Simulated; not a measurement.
# Si on Mo(100): the work function

The potential energy of an electron, averaged over planes parallel to the surface, for a clean slab of Mo(100) and one with Si on its upper face (PBE). Zero is each slab's Fermi level.

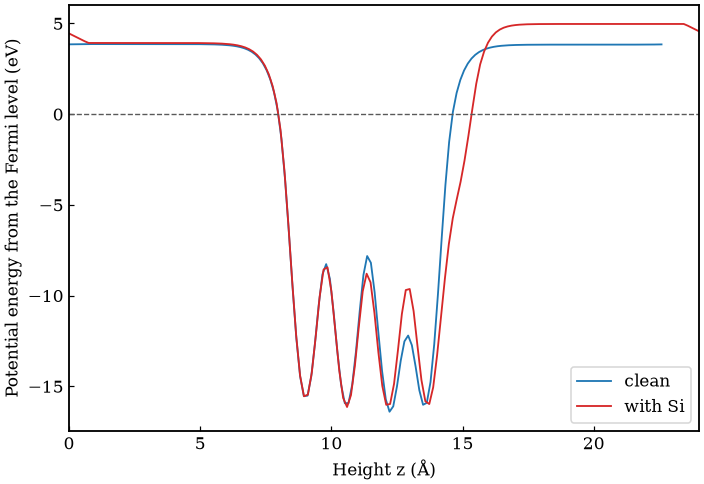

There is one Si atom to 19.8 Å² of surface. Si raises the work function of the covered face from 3.83 to 4.97 eV; the bare lower face of the same slab stays at 3.92 eV. A rise means that the layer carries a dipole with its negative end outwards, of 0.12 e Å for each adsorbate. The slopes at the cell's edges are the counter-step of the dipole correction.

Unless a measurement is named, the values are calculated.

Measured cost of the runs behind these results (PBE, cutoff 420 eV), all on 4 threads of Arm Neoverse V1, shared host:

| run | formula | atoms | k-mesh | wall time |
| --- | --- | --- | --- | --- |
| relaxation of atoms | Mo | 4 | 12×12×1 | 21 s |
| relaxation of atoms and DOS | SiMo8 | 18 | 6×6×1 | 4.1 min |
